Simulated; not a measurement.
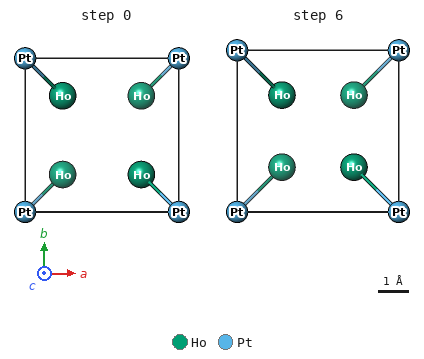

The structure of solid Ho4Pt (a generated structure, set up in P-43m) (coarse preliminary run) before (left) and after (right) a relaxation, at one scale.

Style: ball-and-stick. Shown: the cell of the calculation, along the c axis.

Level of theory: DFT PBE, scalar-relativistic, plane waves, PAW; 4f electrons in the core of a trivalent norm-conserving potential. (plane-wave cutoff 690 eV; k-point mesh 4 × 4 × 4; occupations gaussian; smearing width 0.1 eV; no spin polarisation; cell and atoms relaxed; force threshold 0.04 eV/Å; at most 70 steps)

What changed between the two?

Answer. The largest moves relative to the cell, 0.32 Å, are those of Ho atoms. Pt stays in place. The drawn cell changes as follows: a = b = c 5.206 → 5.477 Å (+5.2 %); the volume changes by +16.5 %. Among the contacts that change: Ho–Ho 3.590 → 4.295 Å, Ho–Pt 2.198 → 2.630 Å, Ho–Ho 3.773 → 3.451 Å. The space group stays P-43m (No. 215). After 4 accepted moves (6 points after the start) the energy has fallen by 1336 meV per atom. Largest force component: 5.7 eV/Å at the start, 0.012 eV/Å at the end. The pressure goes from 31.66 to 0.00 GPa. The line search rejected the trial step at point 3 of the run, counted from 0. At 1 point the geometry stayed and the basis and grid were re-selected for the new cell (energy shift of 1.1 meV per atom at most each time).

Cost: the PBE cell relaxation behind this (5 atoms in its input) took 2.1 min on one thread of Arm Neoverse N1, with a peak memory of 0.44 GiB. Command: `dft run input.yaml --threads 1 --pin off --max-ram 2560MiB --backend cpu --events-out ev --progress --plain --runs-dir out`. The host was shared, so the time is rough. The program was a development build.
